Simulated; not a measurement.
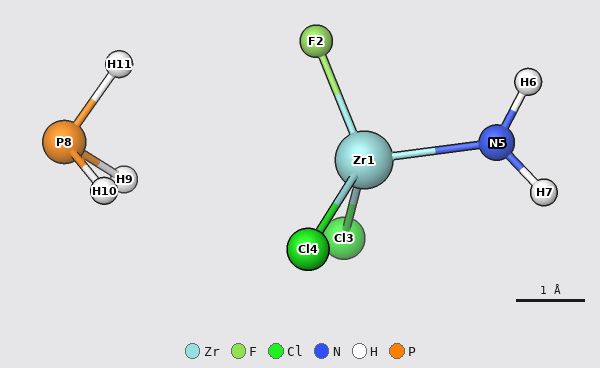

The input geometry (ball-and-stick view, seen on its broad side; atoms are numbered from 1 in the order of the input). Sticks mark near contacts.

**Run report: ZrPNH$_{5}$Cl$_{2}$F, nudged elastic band (part 1 of 2)**

ZrPNH$_{5}$Cl$_{2}$F, computed with RKS B3LYP/def2-SVP.

The run did not end well. One setting was made poor on purpose. It belongs to a series of runs on one base structure; here: band between the two ends.

**Input file**
```yaml
crystal:
  periodic: [false, false, false]
  atoms:
    - { symbol: Zr, position_ang: [-0.047516, -0.332736, -0.232285] }
    - { symbol: F, position_ang: [-0.241803, -0.262689, 1.659183] }
    - { symbol: Cl, position_ang: [2.18969, -0.713362, -0.932854] }
    - { symbol: Cl, position_ang: [-0.899366, 1.587265, -1.340225] }
    - { symbol: "N", position_ang: [-1.152308, -1.912534, -0.791178] }
    - { symbol: H, position_ang: [-1.677495, -2.517321, -0.157566] }
    - { symbol: H, position_ang: [-1.283237, -2.248031, -1.747176] }
    - { symbol: P, position_ang: [2.163867, 3.019842, 1.803662] }
    - { symbol: H, position_ang: [2.818197, 1.981638, 1.069397] }
    - { symbol: H, position_ang: [1.188395, 3.247917, 0.781134] }
    - { symbol: H, position_ang: [1.327475, 2.106812, 2.520306] }
basis:
  gaussian: { orbitals: def2-SVP }
hamiltonian:
  xc: b3lyp
neb:
  order_check: false
  images: 9
  f_tol: 0.05
  max_iterations: 60
  initial_path: linear
  final_atoms:
    - { symbol: Zr, position_ang: [0.1327545, 0.47116108, -0.59140185] }
    - { symbol: F, position_ang: [-1.09032376, 0.74457725, 1.50411789] }
    - { symbol: Cl, position_ang: [1.65431432, 0.14467858, -2.35765014] }
    - { symbol: Cl, position_ang: [-1.59743477, 1.88739769, -1.40985747] }
    - { symbol: "N", position_ang: [-0.23696967, -1.43405344, -0.05557229] }
    - { symbol: H, position_ang: [-0.95671874, -1.71739267, 0.61073467] }
    - { symbol: H, position_ang: [0.15375946, -2.26387281, -0.50356408] }
    - { symbol: P, position_ang: [1.6502537, 1.54489756, 1.35632309] }
    - { symbol: H, position_ang: [2.82378322, 0.7457783, 1.34388046] }
    - { symbol: H, position_ang: [2.17865916, 2.72156588, 0.75905488] }
    - { symbol: H, position_ang: [-0.32617841, 1.11206358, 1.97633285] }
```

Launch command:
```bash
dft run input.yaml --threads 4 --pin off --max-ram 5120MiB --backend cpu --events-out ev --progress --plain --runs-dir out
```

**The program's output**
```
Engine: dft, x86_64-unknown-linux-gnu
Functional definition: B3LYP
  parameter a0 = 0.2
  parameter ax = 0.72
  parameter ac = 0.81
  exchange = (1 - a0 - ax)*slater_x + ax*b88_x + a0*exact_x
  correlation = (1 - ac)*vwn_rpa_c + ac*lyp_c
1444 factors; integrals over basis functions are off by at most 2.9e-4 eV
mean field evaluation 1: about -39888.3604 eV, gradient 7.1e1 eV
mean field evaluation 2: about -39824.8737 eV, gradient 1.8e2 eV
mean field evaluation 4: about -39898.0360 eV, gradient 1.1e1 eV
mean field evaluation 8: about -39898.3354 eV, gradient 4.4e-1 eV
mean field evaluation 16: about -39898.3359 eV, gradient 2.6e-5 eV
mean field -39898.33585037 eV, -1466.2367984376 hartree, gradient 2.6e-5 eV, S^2 0.000000; 0 other end points of the search recorded, 0 dependent functions left out
the calculation of the forces begins
reference -39898.33622788 eV, -1466.2368123110 hartree; 41, 41 occupied and 97, 97 virtual orbitals, 1444 factors
1446 factors; integrals over basis functions are off by at most 9.0e-4 eV
mean field evaluation 32: about -39896.7457 eV, gradient 1.4e-4 eV
mean field -39896.74569660 eV, -1466.1783613645 hartree, gradient 6.6e-5 eV, S^2 0.000000; 0 other end points of the search recorded, 0 dependent functions left out
[... from here on the field's lines of each further geometry are left out, up to the last ...]
NEB iter   1: max|band force component| = 1.474e1 eV/Å  barrier→ = 4.8138 eV  barrier← = 3.2236 eV  Δτ_max = 0.2000 Å  (325 SCF iters)
NEB iter   2: max|band force component| = 6.181e0 eV/Å  barrier→ = 2.1270 eV  barrier← = 0.5368 eV  Δτ_max = 0.2000 Å  (324 SCF iters)
NEB iter   3: max|band force component| = 2.205e0 eV/Å  barrier→ = 1.7437 eV  barrier← = 0.1536 eV  Δτ_max = 0.1936 Å  (295 SCF iters)
NEB iter   4: max|band force component| = 7.828e-1 eV/Å  barrier→ = 1.6524 eV  barrier← = 0.0622 eV  Δτ_max = 0.1979 Å  (286 SCF iters)
NEB iter   5: max|band force component| = 1.566e0 eV/Å  barrier→ = 1.7467 eV  barrier← = 0.1565 eV  Δτ_max = 0.1001 Å  (283 SCF iters)
NEB iter   6: max|band force component| = 1.143e0 eV/Å  barrier→ = 1.6851 eV  barrier← = 0.0949 eV  Δτ_max = 0.1012 Å  (288 SCF iters)
NEB iter   7: max|band force component| = 8.635e-1 eV/Å  barrier→ = 1.6620 eV  barrier← = 0.0718 eV  Δτ_max = 0.0996 Å  (288 SCF iters)
NEB iter   8: max|band force component| = 1.264e0 eV/Å  barrier→ = 1.6604 eV  barrier← = 0.0702 eV  Δτ_max = 0.1009 Å  (291 SCF iters)
NEB iter   9: max|band force component| = 1.270e0 eV/Å  barrier→ = 1.6617 eV  barrier← = 0.0715 eV  Δτ_max = 0.1997 Å  (287 SCF iters)
NEB iter  10: max|band force component| = 9.370e-1 eV/Å  barrier→ = 1.6718 eV  barrier← = 0.0817 eV  Δτ_max = 0.2000 Å  (281 SCF iters)
NEB iter  11: max|band force component| = 1.134e0 eV/Å  barrier→ = 1.6868 eV  barrier← = 0.0967 eV  Δτ_max = 0.1003 Å  (293 SCF iters)
NEB iter  12: max|band force component| = 3.733e-1 eV/Å  barrier→ = 1.6858 eV  barrier← = 0.0956 eV  CI = image 9  Δτ_max = 0.2000 Å  (286 SCF iters)
NEB iter  13: max|band force component| = 4.177e-1 eV/Å  barrier→ = 1.6894 eV  barrier← = 0.0993 eV  CI = image 9  Δτ_max = 0.1003 Å  (289 SCF iters)
NEB iter  14: max|band force component| = 4.056e-1 eV/Å  barrier→ = 1.6761 eV  barrier← = 0.0860 eV  CI = image 9  Δτ_max = 0.1010 Å  (295 SCF iters)
NEB iter  15: max|band force component| = 2.390e-1 eV/Å  barrier→ = 1.6687 eV  barrier← = 0.0786 eV  CI = image 9  Δτ_max = 0.1013 Å  (279 SCF iters)
NEB iter  16: max|band force component| = 5.232e-1 eV/Å  barrier→ = 1.6621 eV  barrier← = 0.0720 eV  CI = image 9  Δτ_max = 0.0500 Å  (289 SCF iters)
NEB iter  17: max|band force component| = 5.936e-1 eV/Å  barrier→ = 1.6593 eV  barrier← = 0.0692 eV  CI = image 9  Δτ_max = 0.0996 Å  (282 SCF iters)
NEB iter  18: max|band force component| = 5.544e-1 eV/Å  barrier→ = 1.6577 eV  barrier← = 0.0676 eV  CI = image 9  Δτ_max = 0.2000 Å  (285 SCF iters)
NEB iter  19: max|band force component| = 2.649e-1 eV/Å  barrier→ = 1.6570 eV  barrier← = 0.0669 eV  CI = image 9  Δτ_max = 0.1998 Å  (297 SCF iters)
NEB iter  20: max|band force component| = 2.471e-1 eV/Å  barrier→ = 1.6570 eV  barrier← = 0.0669 eV  CI = image 9  Δτ_max = 0.1010 Å  (288 SCF iters)
NEB iter  21: max|band force component| = 2.299e-1 eV/Å  barrier→ = 1.6569 eV  barrier← = 0.0668 eV  CI = image 9  Δτ_max = 0.1010 Å  (273 SCF iters)
NEB iter  22: max|band force component| = 2.892e-1 eV/Å  barrier→ = 1.6569 eV  barrier← = 0.0667 eV  CI = image 9  Δτ_max = 0.1011 Å  (284 SCF iters)
NEB iter  23: max|band force component| = 4.294e-1 eV/Å  barrier→ = 1.6567 eV  barrier← = 0.0666 eV  CI = image 9  Δτ_max = 0.1011 Å  (287 SCF iters)
NEB iter  24: max|band force component| = 5.452e-1 eV/Å  barrier→ = 1.6567 eV  barrier← = 0.0666 eV  CI = image 9  Δτ_max = 0.1990 Å  (283 SCF iters)
NEB iter  25: max|band force component| = 6.658e-1 eV/Å  barrier→ = 1.6567 eV  barrier← = 0.0665 eV  CI = image 9  Δτ_max = 0.1985 Å  (282 SCF iters)
NEB iter  26: max|band force component| = 5.737e-1 eV/Å  barrier→ = 1.6567 eV  barrier← = 0.0665 eV  CI = image 9  Δτ_max = 0.2000 Å  (282 SCF iters)
NEB iter  27: max|band force component| = 8.451e-1 eV/Å  barrier→ = 1.6567 eV  barrier← = 0.0665 eV  CI = image 9  Δτ_max = 0.1886 Å  (263 SCF iters)
NEB iter  28: max|band force component| = 1.167e0 eV/Å  barrier→ = 1.6567 eV  barrier← = 0.0665 eV  CI = image 9  Δτ_max = 0.2000 Å  (258 SCF iters)
NEB iter  29: max|band force component| = 6.145e-1 eV/Å  barrier→ = 1.6567 eV  barrier← = 0.0665 eV  CI = image 9  Δτ_max = 0.2000 Å  (258 SCF iters)
NEB iter  30: max|band force component| = 1.091e0 eV/Å  barrier→ = 1.6567 eV  barrier← = 0.0665 eV  CI = image 9  Δτ_max = 0.1011 Å  (278 SCF iters)
NEB iter  31: max|band force component| = 4.951e-1 eV/Å  barrier→ = 1.6567 eV  barrier← = 0.0665 eV  CI = image 9  Δτ_max = 0.2000 Å  (265 SCF iters)
NEB iter  32: max|band force component| = 5.994e-1 eV/Å  barrier→ = 1.6567 eV  barrier← = 0.0665 eV  CI = image 9  Δτ_max = 0.0996 Å  (278 SCF iters)
NEB iter  33: max|band force component| = 6.452e-1 eV/Å  barrier→ = 1.6567 eV  barrier← = 0.0665 eV  CI = image 9  Δτ_max = 0.2000 Å  (263 SCF iters)
NEB iter  34: max|band force component| = 9.711e-1 eV/Å  barrier→ = 1.6567 eV  barrier← = 0.0665 eV  CI = image 9  Δτ_max = 0.1005 Å  (270 SCF iters)
NEB iter  35: max|band force component| = 1.162e0 eV/Å  barrier→ = 1.6567 eV  barrier← = 0.0665 eV  CI = image 9  Δτ_max = 0.1995 Å  (263 SCF iters)
NEB iter  36: max|band force component| = 1.226e0 eV/Å  barrier→ = 1.6567 eV  barrier← = 0.0665 eV  CI = image 9  Δτ_max = 0.2000 Å  (257 SCF iters)
NEB iter  37: max|band force component| = 1.709e0 eV/Å  barrier→ = 1.6567 eV  barrier← = 0.0665 eV  CI = image 9  Δτ_max = 0.1624 Å  (277 SCF iters)
NEB iter  38: max|band force component| = 2.333e0 eV/Å  barrier→ = 1.6567 eV  barrier← = 0.0665 eV  CI = image 9  Δτ_max = 0.2000 Å  (262 SCF iters)
NEB iter  39: max|band force component| = 1.922e0 eV/Å  barrier→ = 1.6567 eV  barrier← = 0.0665 eV  CI = image 9  Δτ_max = 0.2000 Å  (274 SCF iters)
NEB iter  40: max|band force component| = 6.233e-1 eV/Å  barrier→ = 1.6567 eV  barrier← = 0.0665 eV  CI = image 9  Δτ_max = 0.2000 Å  (274 SCF iters)
NEB iter  41: max|band force component| = 7.375e-1 eV/Å  barrier→ = 1.6567 eV  barrier← = 0.0665 eV  CI = image 9  Δτ_max = 0.1010 Å  (287 SCF iters)
NEB iter  42: max|band force component| = 4.604e-1 eV/Å  barrier→ = 1.6567 eV  barrier← = 0.0665 eV  CI = image 9  Δτ_max = 0.1011 Å  (271 SCF iters)
NEB iter  43: max|band force component| = 3.285e-1 eV/Å  barrier→ = 1.6567 eV  barrier← = 0.0665 eV  CI = image 9  Δτ_max = 0.1005 Å  (275 SCF iters)
NEB iter  44: max|band force component| = 1.977e-1 eV/Å  barrier→ = 1.6567 eV  barrier← = 0.0665 eV  CI = image 9  Δτ_max = 0.1011 Å  (271 SCF iters)
NEB iter  45: max|band force component| = 2.110e-1 eV/Å  barrier→ = 1.6567 eV  barrier← = 0.0665 eV  CI = image 9  Δτ_max = 0.0501 Å  (276 SCF iters)
NEB iter  46: max|band force component| = 2.159e-1 eV/Å  barrier→ = 1.6567 eV  barrier← = 0.0665 eV  CI = image 9  Δτ_max = 0.0502 Å  (259 SCF iters)
NEB iter  47: max|band force component| = 2.607e-1 eV/Å  barrier→ = 1.6567 eV  barrier← = 0.0665 eV  CI = image 9  Δτ_max = 0.0502 Å  (258 SCF iters)
NEB iter  48: max|band force component| = 2.942e-1 eV/Å  barrier→ = 1.6567 eV  barrier← = 0.0665 eV  CI = image 9  Δτ_max = 0.1009 Å  (274 SCF iters)
NEB iter  49: max|band force component| = 3.456e-1 eV/Å  barrier→ = 1.6567 eV  barrier← = 0.0665 eV  CI = image 9  Δτ_max = 0.1007 Å  (264 SCF iters)
NEB iter  50: max|band force component| = 3.134e-1 eV/Å  barrier→ = 1.6567 eV  barrier← = 0.0665 eV  CI = image 9  Δτ_max = 0.1003 Å  (270 SCF iters)
NEB iter  51: max|band force component| = 3.714e-1 eV/Å  barrier→ = 1.6567 eV  barrier← = 0.0665 eV  CI = image 9  Δτ_max = 0.1002 Å  (264 SCF iters)
NEB iter  52: max|band force component| = 3.872e-1 eV/Å  barrier→ = 1.6567 eV  barrier← = 0.0665 eV  CI = image 9  Δτ_max = 0.2000 Å  (270 SCF iters)
NEB iter  53: max|band force component| = 7.683e-1 eV/Å  barrier→ = 1.6567 eV  barrier← = 0.0665 eV  CI = image 9  Δτ_max = 0.2000 Å  (269 SCF iters)
NEB iter  54: max|band force component| = 1.162e0 eV/Å  barrier→ = 1.6567 eV  barrier← = 0.0665 eV  CI = image 9  Δτ_max = 0.1841 Å  (271 SCF iters)
NEB iter  55: max|band force component| = 1.074e0 eV/Å  barrier→ = 1.6567 eV  barrier← = 0.0665 eV  CI = image 9  Δτ_max = 0.1979 Å  (275 SCF iters)
NEB iter  56: max|band force component| = 9.552e-1 eV/Å  barrier→ = 1.6567 eV  barrier← = 0.0665 eV  CI = image 9  Δτ_max = 0.1958 Å  (263 SCF iters)
NEB iter  57: max|band force component| = 1.190e0 eV/Å  barrier→ = 1.6567 eV  barrier← = 0.0665 eV  CI = image 9  Δτ_max = 0.2000 Å  (281 SCF iters)
NEB iter  58: max|band force component| = 1.500e0 eV/Å  barrier→ = 1.6567 eV  barrier← = 0.0665 eV  CI = image 9  Δτ_max = 0.2000 Å  (270 SCF iters)
NEB iter  59: max|band force component| = 1.313e0 eV/Å  barrier→ = 1.6567 eV  barrier← = 0.0665 eV  CI = image 9  Δτ_max = 0.1002 Å  (272 SCF iters)
the calculation of the forces begins
reference -39898.28114026 eV, -1466.2347878784 hartree; 41, 41 occupied and 97, 97 virtual orbitals, 1444 factors
these checks for a lower state are left out or cut short: starts, cluster_reference, orbital_swaps, neighbouring_geometries, increment
1446 factors; integrals over basis functions are off by at most 8.9e-4 eV
mean field -39896.67919974 eV, -1466.1759176502 hartree, gradient 2.7e-5 eV, S^2 0.000000; 0 other end points of the search recorded, 0 dependent functions left out
the calculation of the forces begins
reference -39896.67957705 eV, -1466.1759315160 hartree; 41, 41 occupied and 97, 97 virtual orbitals, 1446 factors
NEB iter  60: max|band force component| = 8.984e-1 eV/Å  barrier→ = 1.6567 eV  barrier← = 0.0665 eV  CI = image 9  Δτ_max = 0.1002 Å  (262 SCF iters)
```

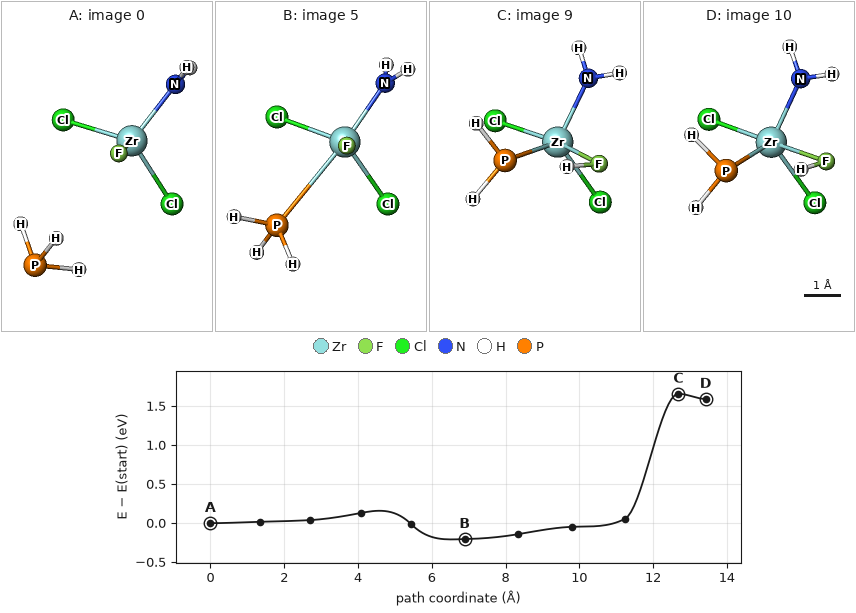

Images of the last band (counted from 0; ball-and-stick, seen at a tilt) above the energy along the path; the line is a cubic interpolation that uses the forces. The highest image is number 9, 1.657 eV above the start and 0.066 eV above the end (the climbing image); the end lies 1.590 eV above the start. A further maximum stands at image 3, 0.129 eV from the start. The path is 13.43 Å long. The band had not converged after 60 iterations.

Time and hardware: the B3LYP/def2-SVP path search behind this (11 atoms in its input) lasted 15 min of wall time on 4 threads of Intel Xeon 6975P-C (Granite Rapids), with a peak memory of 0.46 GiB. The host was shared, and the program was a development build.
